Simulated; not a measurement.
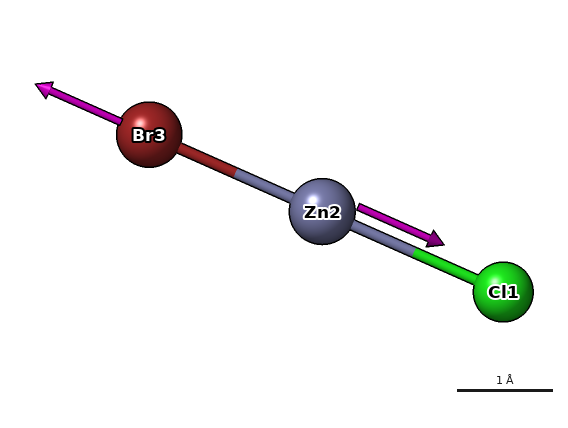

Arrows show the forces on the atoms, 0.2 Å of arrow for 1 eV/Å; forces under a tenth of the largest aren't drawn. Level of theory: PBE0-D4/def2-TZVP.

**Along which bond is the force strongest?**

Zn2–Br3, now 1.998 Å: the forces push its atoms apart, so a first step downhill lengthens it.

List the force components in the frame of the picture (x right, y up, z towards the viewer), in eV/Å.

| atom | Fx | Fy | Fz |
| --- | --- | --- | --- |
| Cl1 | 0.00 | 0.00 | 0.00 |
| Zn2 | 4.62 | −2.05 | 0.24 |
| Br3 | −4.62 | 2.05 | −0.24 |

The run behind this (3 atoms in its input) needed 11 s of wall time on 4 threads (processor not recorded). The program was a development build.
